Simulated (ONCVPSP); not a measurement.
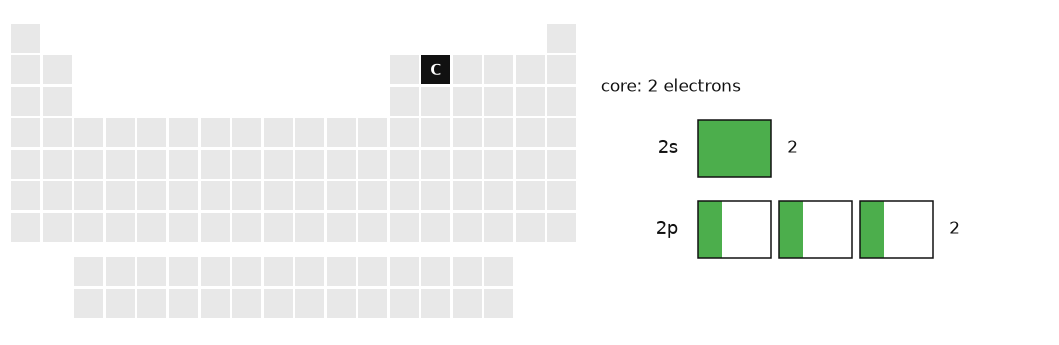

Figure 1. Left, the place of carbon in the periodic table; right, the valence shells of the reference configuration: a box for each of the 2l + 1 orbitals, shaded by the share of the shell that is filled, with the electron count at the right.

C: pseudopotential generation

- system: carbon (C, Z = 6), core [He], reference valence 2s2 2p2, valence charge 4.
- method: ONCV potential, LDA (Perdew-Wang 92), scalar-relativistic, made with ONCVPSP 4.0.1

**The input**
```
# ATOM AND REFERENCE CONFIGURATION
# atsym  z   nc   nv     iexc    psfile
  C 6.00    1    2  -001012      upf
#
#   n    l    f
    1    0    2.00
    2    0    2.00
    2    1    2.00
#
# PSEUDOPOTENTIAL AND OPTIMIZATION
# lmax
    1
#
#   l,   rc,      ep,       ncon, nbas, qcut
    0    0.85    0.00    4    8    7.70
    1    2.35    0.00    4    8    5.00
#
# LOCAL POTENTIAL
# lloc, lpopt,  rc(5),   dvloc0
    4    3    0.75    6.00
#
# VANDERBILT-KLEINMAN-BYLANDER PROJECTORs
# l, nproj, debl
    0    2    0.40
    1    2    3.20
#
# MODEL CORE CHARGE
# icmod, fcfact, rcfact
    2    0.30    1.15
#
# LOG DERIVATIVE ANALYSIS
# epsh1, epsh2, depsh
   -2.00    5.00    0.02
#
# OUTPUT GRID
# rlmax, drl
    6.00    0.01
#
# TEST CONFIGURATIONS
# ncnf
    4
# nvcnf
#   n    l    f
    2
    2    0    2.00
    2    1    1.00
#
    2
    2    0    2.00
    2    1    0.00
#
    2
    2    0    1.00
    2    1    0.00
#
    2
    2    0    1.00
    2    1    3.00
#
```

Command:
```bash
oncvpsp.x < C.dat > C.out
```

**Output (extracts)**
```
ONCVPSP  (Optimized Norm-Conservinng Vanderbilt PSeudopotential)
scalar-relativistic version 4.0.1

#   n    l    f        energy (Ha)
    1    0    2.00    -9.9519690E+00
    2    0    2.00    -5.0123527E-01
    2    1    2.00    -1.9902925E-01

Reference configufation results
  iterations    22
  all-electron total energy (Ha)   -3.74405939D+01

Begin loop to  construct optimized pseudo wave functions
and semi-local pseudopoentials for all angular momenta

WARNING wellstate: negative energy specified for n= 3 l=  0
WARNING scattering state with energy  0.25000000
WARNING will be used for the first projector

   Wellstate for l =  0  n =  3
     eigenvalue =   0.2500
     asymptotic potential =   0.7500
     half-point radius =  5.5830

Calculating optimized projector #   1

 for l=   0

    Fraction of norm inside rc  0.120807
    Optimizing pswf for qcut=   7.71 a_B^-1,  ecut=  29.70 Ha
    Residual kinetic energy error=  5.81D-04 Ha

    Energy error per electron        Cutoff
         Ha          eV             Ha
         0.01000     0.27211       12.20
         0.00100     0.02721       20.20
         0.00010     0.00272      209.12
         0.00001     0.00027      255.94

Calculating optimized projector #   2

 for l=   0

    Fraction of norm inside rc  0.033135
    Optimizing pswf for qcut=   7.71 a_B^-1,  ecut=  29.70 Ha
    Residual kinetic energy error=  3.31D-04 Ha

    Energy error per electron        Cutoff
         Ha          eV             Ha
         0.01000     0.27211       10.20
         0.00100     0.02721       21.53
         0.00010     0.00272      123.19
         0.00001     0.00027      319.70

   Wellstate for l =  1  n =  5
     eigenvalue =   3.0010
     asymptotic potential =   3.5010
     half-point radius =  4.0941

Calculating optimized projector #   1

 for l=   1

    Fraction of norm inside rc  0.766583
    Optimizing pswf for qcut=   5.01 a_B^-1,  ecut=  12.54 Ha
    Residual kinetic energy error=  3.18D-05 Ha

    Energy error per electron        Cutoff
         Ha          eV             Ha
         0.01000     0.27211        7.43
         0.00100     0.02721        9.74
         0.00010     0.00272       11.63
         0.00001     0.00027       23.63

Calculating optimized projector #   2

 for l=   1

    Fraction of norm inside rc  0.203003
    Optimizing pswf for qcut=   5.01 a_B^-1,  ecut=  12.54 Ha
    Residual kinetic energy error=  4.11D-03 Ha

    Energy error per electron        Cutoff
         Ha          eV             Ha
         0.01000     0.27211       11.31
         0.00100     0.02721       21.74
         0.00010     0.00272       47.17
         0.00001     0.00027       55.27

Construct Vanderbilt / Kleinmman-Bylander projectors

B matrix Hermiticity error, ll=   0
   1   2    1.6231E-05

  Orthonormal projector coefficients -4.8458E+01  3.1762E+00

B matrix Hermiticity error, ll=   1
   1   2    1.6823E-05

  Orthonormal projector coefficients -1.5284E+00 -7.0345E-01

Model core correction analysis
  based on d2Exc/dn_idn_j

d2excae - all-electron derivatives

   -4.849270D-02   -4.211233D-02
   -4.211503D-02   -3.990977D-02

d2excps - pseudofunction derivatives with no core correction

   -5.033321D-02   -4.514707D-02
   -4.514936D-02   -4.194326D-02

rms 2nd derivative error    2.546534E-03

amplitude prefactor, scale prefactor
    8.1179    1.2381

d2excps - pseudofunction derivatives with core correction

   -4.823941D-02   -4.367745D-02
   -4.367921D-02   -4.087172D-02

rms 2nd derivative error    1.213030E-03

Pseudoatom total energy   -5.306962

Diagnostic tests using Vanderbilt-Kleinman-Bylander pseudopotentials
  1 or more projectors used as specified by nproj input data

   l    rcore       rmatch      e in        delta e   norm test  slope test

   0   0.8532584   0.8791652  -0.5012353   0.0000022   1.0000317   1.0000225
   0   0.8532584   0.8791652   0.2500000   0.0000287   1.0001480   1.0001480

   1   2.3590509   2.4306768  -0.1990293  -0.0000006   1.0000023   1.0000058
   1   2.3590509   2.4306768   3.0009707   0.0000012   1.0000072   1.0000072

 Testing for bound ghosts
   n   l    E NL Schr. Eq   E Basis Diag.   E Cutoff

       0                       -7.074577    356.40  WARNING - GHOST(-)
   1   0       -0.501233       -0.313093    356.40

   2   1       -0.199030       -0.198347     54.33

 Testing for highly-localized positive-energy ghosts
       l    <radius>/rc     E Basis Diag.   E Cutoff

Test configuration 0

   n   l     f        eae           eps        diff
   1   0  2.0000   -9.95196901
   2   0  2.0000   -0.50123527   -0.50123309    2.19D-06
   2   1  2.0000   -0.19902925   -0.19902987   -6.13D-07

    Total energies and differences
      AE_ref= -3.74405939D+01  AE_tst= -3.74405939D+01  dif=  0.00D+00
      PS_ref= -5.30696168D+00  PS_tst= -5.30696168D+00  dif= -2.66D-15
      PSP excitation error=  2.66D-15

Test configuration 1

   n   l     f        eae           eps        diff
   1   0  2.0000  -10.50401816
   2   0  2.0000   -0.94092364   -0.93770117    3.22D-03
   2   1  1.0000   -0.62915546   -0.62074234    8.41D-03

    Total energies and differences
      AE_ref= -3.74405939D+01  AE_tst= -3.70369137D+01  dif=  4.04D-01
      PS_ref= -5.30696168D+00  PS_tst= -4.90623126D+00  dif=  4.01D-01
      PSP excitation error=  2.95D-03

Test configuration 2

   n   l     f        eae           eps        diff
   1   0  2.0000  -11.24411503
   2   0  2.0000   -1.47620967   -1.45738204    1.88D-02

    Total energies and differences
      AE_ref= -3.74405939D+01  AE_tst= -3.61454348D+01  dif=  1.30D+00
      PS_ref= -5.30696168D+00  PS_tst= -4.03560079D+00  dif=  1.27D+00
      PSP excitation error=  2.38D-02

Test configuration 3

   n   l     f        eae           eps        diff
   1   0  2.0000  -12.09482669
   2   0  1.0000   -2.05302746   -2.02572187    2.73D-02

    Total energies and differences
      AE_ref= -3.74405939D+01  AE_tst= -3.43827049D+01  dif=  3.06D+00
      PS_ref= -5.30696168D+00  PS_tst= -2.29566742D+00  dif=  3.01D+00
      PSP excitation error=  4.66D-02

Test configuration 4

   n   l     f        eae           eps        diff
   1   0  2.0000   -9.98273692
   2   0  1.0000   -0.51739306   -0.51995290   -2.56D-03
   2   1  3.0000   -0.21389555   -0.21595441   -2.06D-03

    Total energies and differences
      AE_ref= -3.74405939D+01  AE_tst= -3.71377363D+01  dif=  3.03D-01
      PS_ref= -5.30696168D+00  PS_tst= -5.00383539D+00  dif=  3.03D-01
      PSP excitation error= -2.69D-04
```

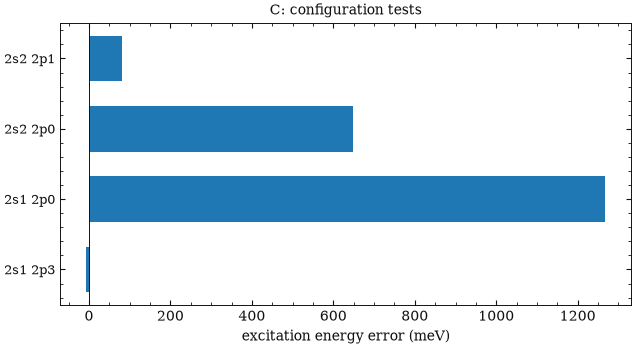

Figure 2. Errors, all-electron minus pseudo, of the energies of valence configurations relative to the unpolarised reference 2s2 2p2.

- Worst configuration: 2s1 2p0 (charge +3): the error is +1268 meV on an all-electron energy of +83.21 eV relative to the reference, or 1.5 %.
- Errors in meV: 2s2 2p1: +80; 2s2 2p0: +648; 2s1 2p0: +1268; 2s1 2p3: -7.3.
- Configurations within 10 meV and within 50 meV: 1 and 1 of 4. The potential isn't sound: its ghost test gives GHOST(-) flagged for s at -192.5 eV; no localised positive-energy state flagged.

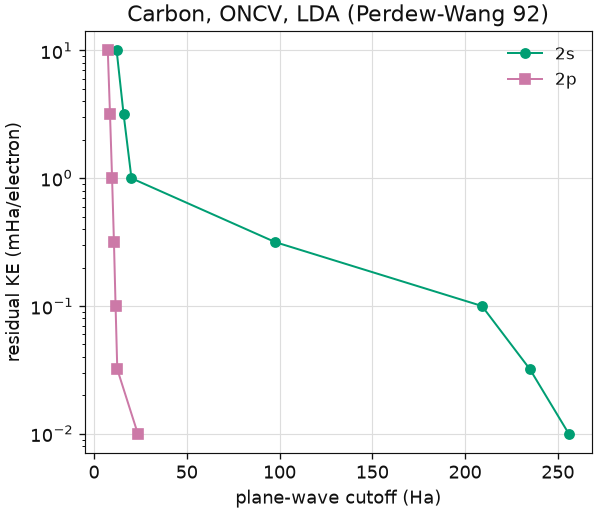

Figure 3. Residual kinetic energy of the pseudo-waves (the first of each channel, and further valence shells) beyond the plane-wave cutoff, as the generator prints it.

- Cutoffs for the occupied states: 20 Ha for 1 mHa and 209 Ha for 0.1 mHa per electron. The first is set by 2s.
- Hardest wave at 1 mHa per electron: 2s, with rc = 0.85 bohr and qcut = 7.7 1/bohr. The optimisation minimises, but can't always remove, the kinetic energy above qcut²/2 = 29.6 Ha, and a larger rc would as a rule soften the wave at some cost in transferability.
- Cutoffs for 1 mHa per electron: 2s: 20 Ha; 2p: 9.7 Ha.

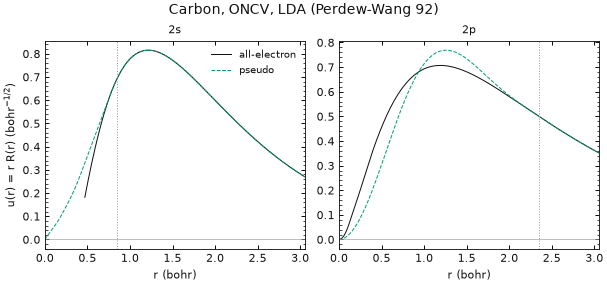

Figure 4. Partial waves u(r) = r R(r), all-electron (solid) and pseudo (dashed). Dotted lines mark the matching radii. The innermost oscillations of some all-electron curves aren't drawn. Pseudo-waves: 2s has no node; 2p has no node.

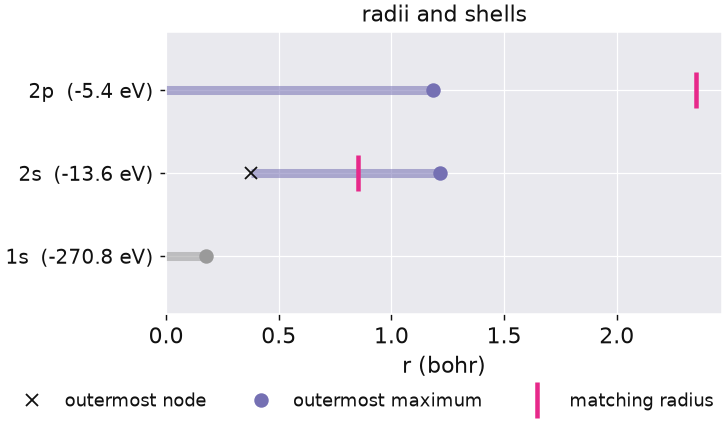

Figure 5. Outer shells of the all-electron reference atom: each bar runs from the outermost node (or the nucleus) to the outermost maximum of u(r); the tick is the radius chosen for the pseudo-wave. Shells without a tick have no pseudo-wave of their own. Levels, nodes and maxima are from ld1.x, scalar-relativistic.

- Radii against the shells: 2s: 0.85 bohr, between node and maximum; 2p: 2.35 bohr, outside the maximum.

**Summary**

- outcome: generated, with a ghost state
- cutoffs needed: 20 Ha and 209 Ha (the cutoffs at which the residual kinetic energy of the hardest occupied pseudo-wave falls to 1 and 0.1 mHa per electron)
- ghost test: GHOST(-) flagged for s at -192.5 eV; no localised positive-energy state flagged
- largest excitation error: +1268 meV (all-electron minus pseudo) for 2s1 2p0, out of 4 test configurations
- rms error of d²Exc/dni dnj: 2.55 mHa without and 1.21 mHa with the model core
- range over which the phases arctan(r R′/R) at the test radius agree within 0.05 rad (a looser test near the poles than one of phase shifts): s: over the whole range computed; p: up to about 0.7 Ha; d: not judged, local potential alone; f: not judged, local potential alone
- hardware: 1 CPU thread, shared host
- wall time: 3.2 s

**Notes**

The potential has a bound ghost state, so it can't be used as it stands. An excitation error of 1268 meV in its own tests makes this a poorly transferable potential. Warnings of the program, in the generation or the tests: wellstate: negative energy specified for n= 3 l= 0.
